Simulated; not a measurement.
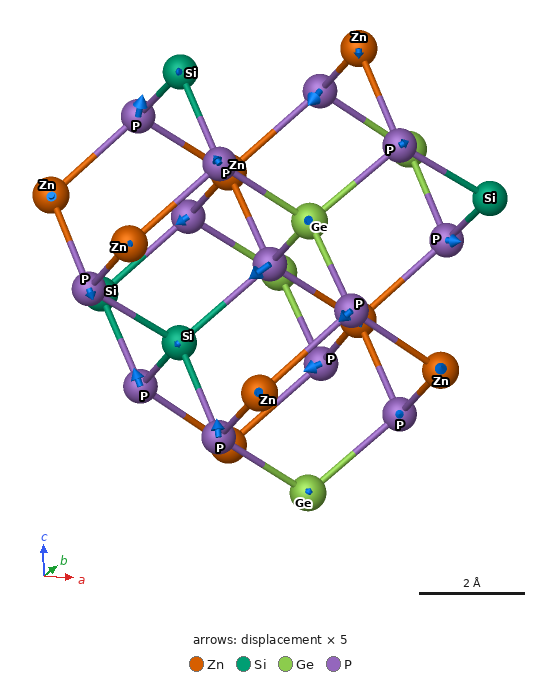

This is a relaxation of solid Zn16Si6Ge10P32 (a generated structure, set up in P1). The starting structure is drawn; blue arrows show the displacements, magnified 5 times.

A ball-and-stick model of the atoms within 5.0 Å of the atom that moves most (axes of the cell of the calculation, reduced to other axes), seen slightly off an axis. Lengths and directions refer to the drawn axes.

The calculation used an electronic-structure code, DFT, PBEsol, PAW, plane waves. Set-up: plane-wave cutoff 420 eV; k-point mesh 1 × 1 × 1; mesh shifted by (0.25, 0.25, 0.25); no spin polarisation; cell relaxed at fixed alpha, beta, gamma; force threshold 0.03 eV/Å; at most 80 steps.

> Atoms of which element are displaced furthest, and by how much?

Phosphorus: up to 0.11 Å, against 0.06 Å for zinc.

> Describe the change and its energy.

The largest move is that of a P atom, 0.11 Å along [−3 0 −2]. By element the largest moves are P 0.11 Å, Zn 0.06 Å, Si 0.05 Å, Ge 0.05 Å. The cell doesn't change. Near-neighbour distances that change, for instance: P–Si 2.356 → 2.266 Å, P–Si 2.333 → 2.263 Å, P–Si 2.321 → 2.253 Å, P–Zn 2.398 → 2.333 Å. Among the angles between lasting bonds that change: P–Zn–P 113.3° → 108.9°, Zn–P–Ge 111.7° → 108.2°, P–Si–P 107.2° → 110.5°. The space group stays P1 (No. 1). The energy falls by 13.6 meV per atom in 4 geometry steps. Largest force component: 1.2 eV/Å at the start, 0.0039 eV/Å at the end. Pressure: 0.18 GPa at the start and 0.00 GPa at the end.

Run time: the run behind this (64 atoms in its input) needed 3.1 min of wall time on 7 threads of Arm Neoverse V2. The host was shared, so the time is rough. The program was a development build.
